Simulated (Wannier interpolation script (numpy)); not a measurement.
# Spin Hall conductance of a honeycomb Ge sheet capped with F on both sides

Honeycomb Ge sheet capped with F on both sides, a = 4.302 Å in the plane, relaxed without spin–orbit coupling. Bands with spin–orbit coupling from PBE in the unnamed code were turned into Wannier functions on 4 × 4 × 1 k-points and interpolated to 140 × 140 × 1 for the sum, with Fermi occupations at 100 K. The spin points along the normal z, the current along x and the field along y; exchanging x and y turns the sign.

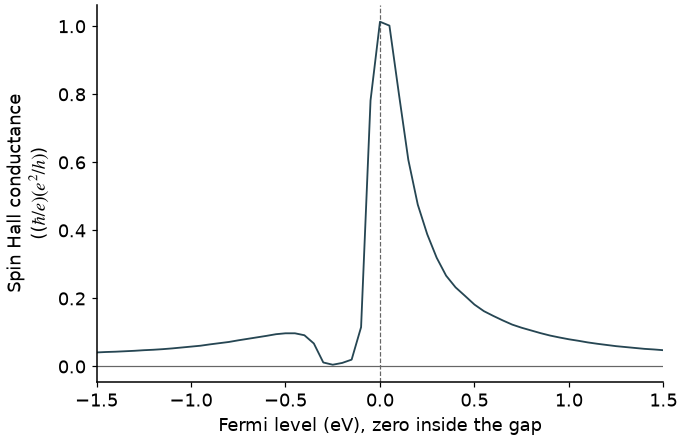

With the Fermi level in the gap the spin Hall conductance is 1.01 (ħ/e)(e²/h). The Z₂ index of the filled bands is 1, so at this level of theory the sheet is a quantum spin Hall insulator. If the spin along the normal were conserved, the plateau would lie at exactly 1 in size; spin–orbit mixing and small errors of the model move it. Functionals of this kind can err on the order of bands near so small a gap, so a hybrid functional may find an ordinary insulator. The shift moves the filling alone; the bands stay those of the pure crystal. Only the intrinsic part is computed, which comes from the bands of the perfect crystal; scattering at impurities adds to it in experiment. Whether such a sheet can be made isn't tested here.

Cost of the run (Wannier interpolation script, sums over meshes up to 140×140×1, PBE, spin-orbit, GeF, 4 atoms, k-mesh 4×4×1, cutoff 420 eV): 5 s of wall time on 4 threads of Arm Neoverse V1, shared host. The earlier runs whose files it reads are not counted.
